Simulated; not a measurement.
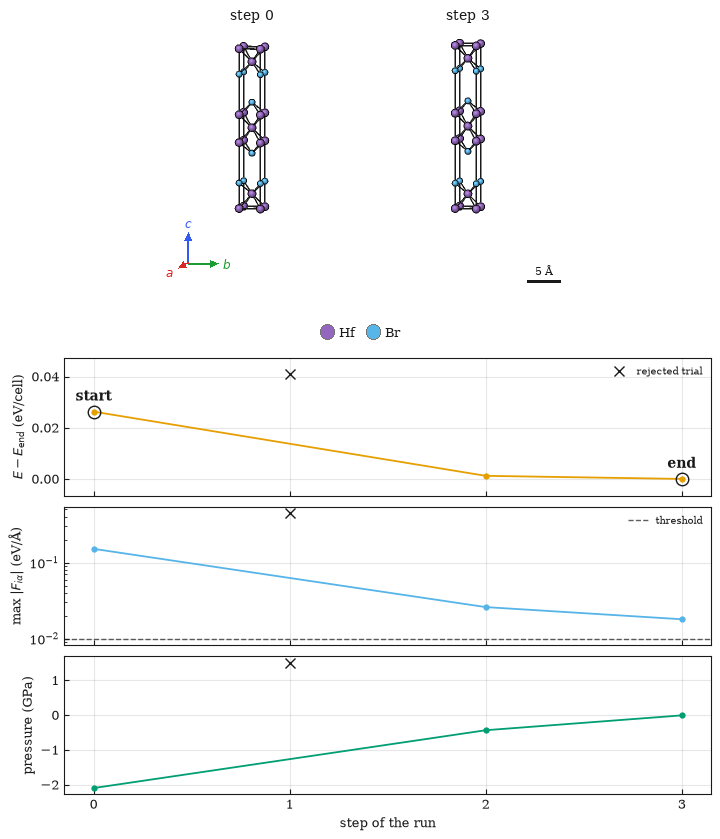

First and last geometry of a relaxation of crystalline Hf$_{3}$Br$_{2}$ (a generated structure, set up in I4/mmm), with the history of the run. The picture is a ball-and-stick view of the conventional cell (2 times the calculation's cell), seen slightly off an axis. Lengths and directions refer to the drawn axes.

These are results of DFT PBE, scalar-relativistic, plane waves, PAW, not measurements. Settings: plane-wave cutoff 420 eV; k-point mesh 16 × 16 × 16; occupations gaussian; smearing width 0.1 eV; no spin polarisation; cell relaxed at fixed volume; force threshold 0.01 eV/Å; at most 30 steps.

**Read the history and describe the run.**

The run was cut off at its time limit before the relaxation converged, so the last structure is only a point on the way. The energy falls by 26.3 meV per cell of the calculation in 2 accepted moves (3 points after the start). Largest force component: 0.15 eV/Å at the start, 0.018 eV/Å at the end. The pressure goes from −2.10 to −0.01 GPa. The line search rejected the trial step at point 1 of the run, counted from 0. The largest moves relative to the cell, 0.12 Å, are those of Br atoms. By element the largest moves are Br 0.12 Å, Hf 0.07 Å. The drawn cell changes at constant volume: a = b 3.338 → 3.305 Å (−1.0 %), c 24.715 → 25.213 Å (+2.0 %). Some distances before and after: Hf–Hf 3.338 → 3.305 Å, Hf–Hf 3.196 → 3.164 Å, Br–Hf 2.960 → 2.933 Å. The space group stays I4/mmm (No. 139). Cost: 7.3 min on 1 thread of Intel(R) Xeon(R) 6975P-C (Granite Rapids) (shared host), peak memory 1.8 GiB.

```csv
step,"E − E(0), meV/atom","largest force component, eV/Å","pressure, GPa",note
0,0.00,0.1518,-2.10,
1,2.90,0.4443,1.50,rejected
2,-5.02,0.0260,-0.44,
3,-5.26,0.0180,-0.01,
```
